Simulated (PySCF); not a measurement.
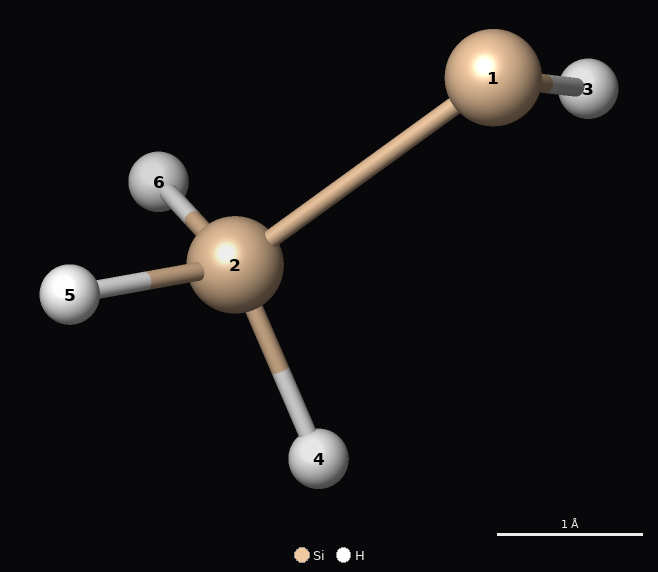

Orthographic view with a scale bar. Computed geometry: PBE0-D4/def2-TZVP optimisation. No frequency run is at hand to confirm it as a minimum.

Reconstruct the coordinates (Å) as seen: x to the right, y up, z towards the viewer, origin at the mean of the atomic positions.

```xyz
6
Si2H4
Si   1.27   1.04   0.93
Si  -0.52  -0.26   0.04
H    1.92   0.96  -0.44
H    0.06  -1.60  -0.27
H   -1.67  -0.46   0.97
H   -1.05   0.32  -1.23
```

Time and hardware: a run of the PBE0-D4/def2-TZVP relaxation behind this (6 atoms in its input) needed 9.4 s of wall time on 4 threads of Arm Neoverse V2. The host was shared, so the time is rough.
